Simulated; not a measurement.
# Li-Nb mixtures: scan of ordered alloys across composition from a Python script

The task is a scan of ordered alloys across composition, for Li-Nb mixtures.

Program: the Python package of the program. Level of theory: DFT PBE, plane waves, PAW. These are calculated values, not measurements.

## Step 1: Starting point

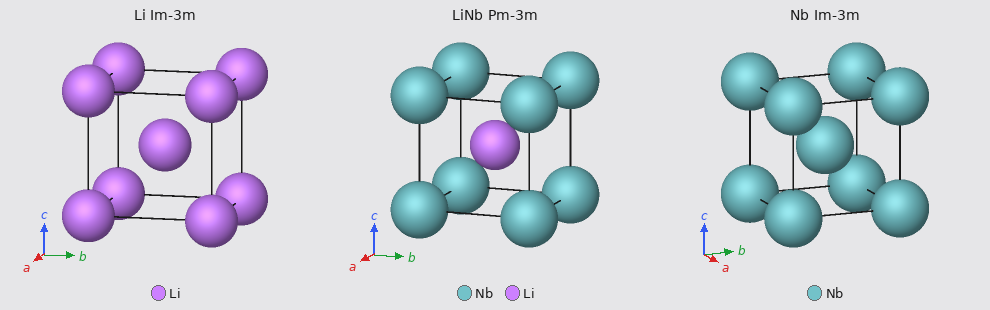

The starting structures, one conventional cell each, each at its own scale.

The script holds or builds the structure itself.

## Step 2: The script

Contents of alloy_li.py:

```python
# -*- coding: utf-8 -*-
"""Mixing of Li and Nb on the bcc lattice, after relaxing atoms and volume at fixed cell shape."""

from collections import Counter
import csv
import warnings

import dft as az
import numpy as np


def bcc(a_site, a):
    return (
        az.Lattice.bcc(a)
        .space_group(229)
        .atom(a_site, (0, 0, 0))
        .primitive()
    )

A_FIRST, A_LAST = 3.51, 3.33


def compute(name, crystal):
    calc = (
        crystal.calculation()
        .functional("pbe")
        .basis(550)
        .kpoints(spacing=0.27)
        .occupations("cold", width=0.05)
        .band_table()
    )
    calc = calc.relax(force_tolerance=0.01, fix_cell=["shape"])
    return calc.run(threads=1, pin="off")


def volume_per_atom(outcome):
    return abs(np.linalg.det(outcome.lattice.cell_ang)) / len(outcome.lattice.sites)


def counts(outcome):
    return Counter(site.symbol for site in outcome.lattice.sites)


def main():
    warnings.simplefilter("ignore", az.DeckWarning)

    # swap the mixed sites of the conventional cell one by one
    phases = {}
    for k in range(2 + 1):
        a = A_FIRST + (A_LAST - A_FIRST) * k / 2
        cell = bcc("Li", a).conventional().resolved()
        sites = [site.position for site in cell.sites if site.symbol == "Li"]
        for position in sites[:k]:
            cell = cell.substitution("Nb", at=position, replaces="Li")
        phases[f"Li{2 - k}Nb{k}"] = cell.resolved()

    done = {name: compute(name, crystal) for name, crystal in phases.items()}

    # mixing quantities against the straight line between the end members, both on this lattice
    x = {name: counts(o)["Nb"] / (counts(o)["Li"] + counts(o)["Nb"]) for name, o in done.items()}
    first, last = min(x, key=x.get), max(x, key=x.get)
    energy = {name: o.report["energy_sigma0_ev"] / len(o.lattice.sites) for name, o in done.items()}
    volume = {name: volume_per_atom(o) for name, o in done.items()}
    rows = []
    for name in sorted(done, key=x.get):
        line = lambda table: (1 - x[name]) * table[first] + x[name] * table[last]
        rows.append((name, x[name], 1000 * (energy[name] - line(energy)), volume[name], 100 * (volume[name] / line(volume) - 1)))
    with open("alloy.csv", "w", newline="") as handle:
        writer = csv.writer(handle)
        writer.writerow(["cell", "x(Nb)", "E_mix (meV/atom)", "V (A^3/atom)", "excess V (%)"])
        writer.writerows([round(v, 4) if isinstance(v, float) else v for v in row] for row in rows)
    print(open("alloy.csv").read())


if __name__ == "__main__":
    main()
```

## Step 3: What the engine is handed

The package turns the script's settings into the engine's input (first run):

```yaml
crystal:
  lattice:
    - [3.51, 0.0, 0.0]
    - [2.1492551325036047e-16, 3.51, 0.0]
    - [2.1492551325036047e-16, 2.1492551325036047e-16, 3.51]
  atoms:
    - { symbol: Li, position: [0.0, 0.0, 0.0] }
    - { symbol: Li, position: [0.5, 0.5, 0.5] }
basis:
  ecutwfc: 550.0
kpoints:
  mp_grid:
    kspacing: 0.27
hamiltonian:
  xc: pbe
scf:
  occupations:
    method: cold
    width: 0.05
relax:
  f_tol: 0.01
  cell:
    fix: [shape]
output:
  eigenvalues: true
```

## Step 4: The run

Started as:

```sh
$ python alloy_li.py
```

Standard output:

```text
cell,x(Nb),E_mix (meV/atom),V (A^3/atom),excess V (%)
Li2Nb0,0.0,0.0,20.3076,0.0
Li1Nb1,0.5,621.7559,15.3319,-20.4498
Li0Nb2,1.0,0.0,18.2389,0.0
```

Run time: 9.5 s. Hardware: 1 thread of Intel Xeon Platinum 8488C (Sapphire Rapids), shared host; peak memory 0.43 GiB.

## Step 5: Inputs of later runs

The engine's inputs for the other runs:

Run 2, against run 1:

```diff
@@ -3,3 +3,3 @@
-    - [3.51, 0.0, 0.0]
-    - [2.1492551325036047e-16, 3.51, 0.0]
-    - [2.1492551325036047e-16, 2.1492551325036047e-16, 3.51]
+    - [3.42, 0.0, 0.0]
+    - [2.094146026541974e-16, 3.42, 0.0]
+    - [2.094146026541974e-16, 2.094146026541974e-16, 3.42]
@@ -7 +7 @@
-    - { symbol: Li, position: [0.0, 0.0, 0.0] }
+    - { symbol: Nb, position: [0.0, 0.0, 0.0] }
```

Run 3, against run 1:

```diff
@@ -3,3 +3,3 @@
-    - [3.51, 0.0, 0.0]
-    - [2.1492551325036047e-16, 3.51, 0.0]
-    - [2.1492551325036047e-16, 2.1492551325036047e-16, 3.51]
+    - [3.33, 0.0, 0.0]
+    - [2.0390369205803431e-16, 3.33, 0.0]
+    - [2.0390369205803431e-16, 2.0390369205803431e-16, 3.33]
@@ -7,2 +7,2 @@
-    - { symbol: Li, position: [0.0, 0.0, 0.0] }
-    - { symbol: Li, position: [0.5, 0.5, 0.5] }
+    - { symbol: Nb, position: [0.0, 0.0, 0.0] }
+    - { symbol: Nb, position: [0.5, 0.5, 0.5] }
```

## Step 6: The engine's runs

From the records of these 3 runs:

| run | system | space group at the end | energy (eV/atom) | from the elements (meV/atom) | final volume (Å³/atom) | pressure (GPa) | SCF cycles in all | CPU time (s) |
| --- | --- | --- | --- | --- | --- | --- | --- | --- |
| 1 | Li (2 atoms) | Im-3m | -204.6759 | 0.0 | 20.31 | 0.03 | 12 | 1.6 |
| 2 | LiNb (2 atoms) | Pm-3m | -2377.8504 | 621.8 | 15.33 | 0.00 | 30 | 4.3 |
| 3 | Nb (2 atoms) | Im-3m | -4552.2684 | 0.0 | 18.24 | -0.02 | 17 | 3 |

Energies are extrapolated to zero smearing width, as in the script. Totals carry meaning only in balanced differences at one level of theory.

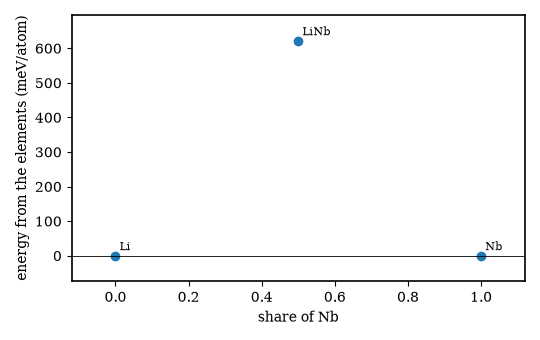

Energy from the elements against composition.

## Step 7: The relaxation of run 1, step by step

Step by step:

```csv
step,E - E(step 1) (eV/cell),largest force component (eV/Å),pressure (GPa),volume (Å³)
1,0.0000,0.0000,-0.75,43.24
2,-0.0046,0.0000,-0.40,41.99
3,-0.0062,0.0000,0.03,40.62
4,-0.0062,0.0000,0.03,40.62
```

Step 1 is the start. Step 4 repeats the geometry before it on a plane-wave basis chosen anew for that cell, so its energy need not be comparable with the rows above.

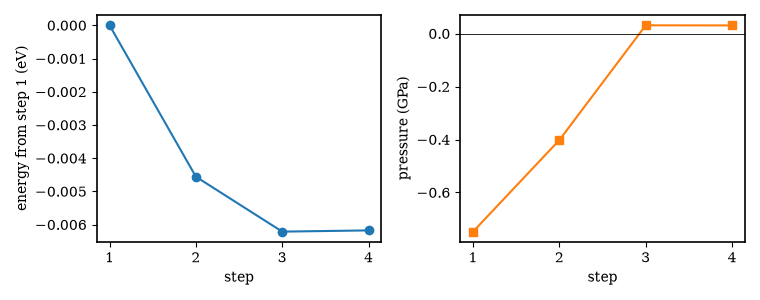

Energy and pressure along the relaxation.

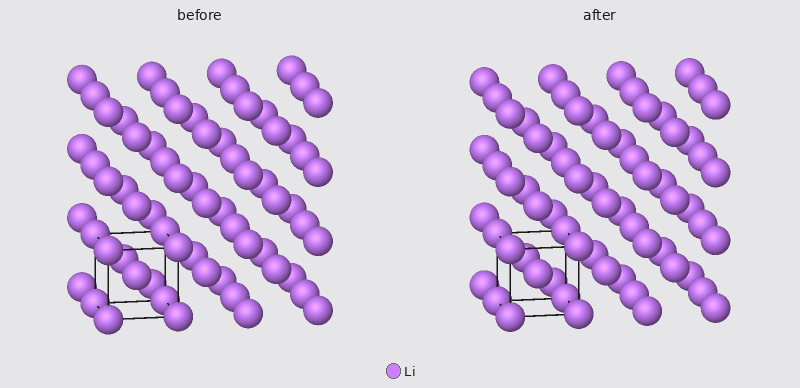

Before and after, at one scale. The change is too small to see at this scale.

|  | before | after | change |
| --- | --- | --- | --- |
| a (Å) | 3.510 | 3.437 | -2.1 % |
| b (Å) | 3.510 | 3.437 | -2.1 % |
| c (Å) | 3.510 | 3.437 | -2.1 % |
| volume (Å³/atom) | 21.62 | 20.31 | -6.1 % |
| shortest distance (Å) | 3.040 | 2.977 | -2.1 % |
| space group (0.01 Å) | Im-3m | Im-3m | same |

The run keeps the 96 symmetry operations of the start, so it could not have lowered the symmetry.

## Step 8: The relaxation of run 3, step by step

Relaxation path:

```
step  E - E(step 1) (eV/cell)  largest force component (eV/Å)  pressure (GPa)  volume (Å³)
   1                   0.0000                          0.0000           -1.93        36.93
   2                   0.0128                          0.0000            4.77        35.41
   3                  -0.0027                          0.0000           -0.02        36.48
   4                  -0.0027                          0.0000           -0.02        36.48
```

Step 1 is the start. Step 4 repeats the geometry before it on a plane-wave basis chosen anew for that cell, so its energy need not be comparable with the rows above. Step 2 was tried and not accepted.

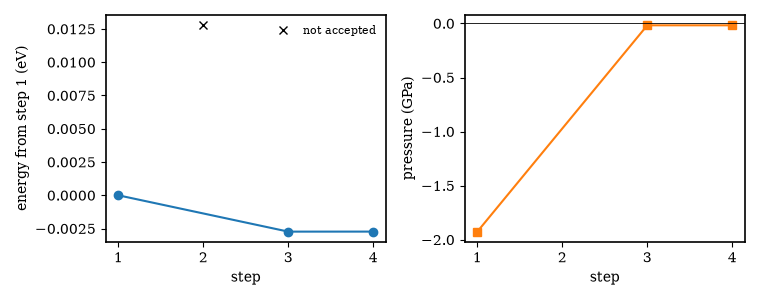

Energy and pressure along the relaxation.

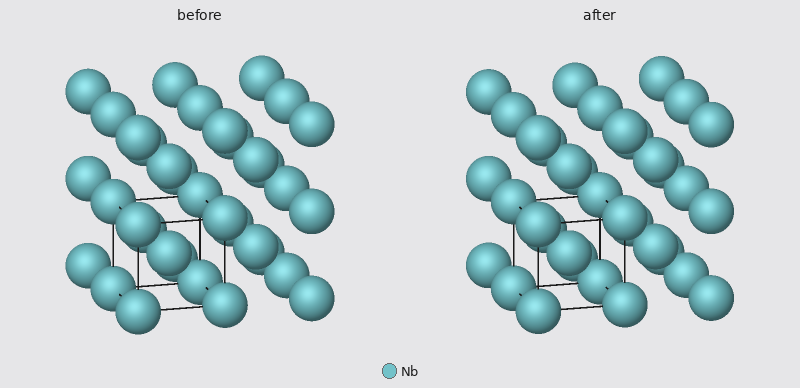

Before and after, at one scale. The change is too small to see at this scale.

|  | before | after | change |
| --- | --- | --- | --- |
| a (Å) | 3.330 | 3.316 | -0.4 % |
| b (Å) | 3.330 | 3.316 | -0.4 % |
| c (Å) | 3.330 | 3.316 | -0.4 % |
| volume (Å³/atom) | 18.46 | 18.24 | -1.2 % |
| shortest distance (Å) | 2.884 | 2.872 | -0.4 % |
| space group (0.01 Å) | Im-3m | Im-3m | same |

The run keeps the 96 symmetry operations of the start, so it could not have lowered the symmetry.

## Step 9: What came out

```
                                quantity         value
                           runs compared             3
energy of LiNb (run 2) from the elements  622 meV/atom
```

**Reading.** Mixing energies: +622 meV an atom at x(Nb) = 0.50 (volume -20.4 % off the straight line). All are positive, so the end members on this lattice are favoured over these cells. In run 1, the volume shrank by 6.1 % over 2 moves, and the space group stayed Im-3m. In run 3, the volume shrank by 1.2 % over 1 move, and the space group stayed Im-3m. Caveats:
- For the metals among these cells the mesh is coarse, so their volumes and pressures are rough.
- Atoms and volume are relaxed with the cell's shape held, which in cells of lower than cubic symmetry can hide stresses and shift volumes.
- These are small ordered cells, with both end members on the same lattice, which need not be their own; they aren't random solutions. Differences under about 40 meV an atom lie within the error of mesh and functional.
- The cells are prototypes set up for this calculation and needn't exist.
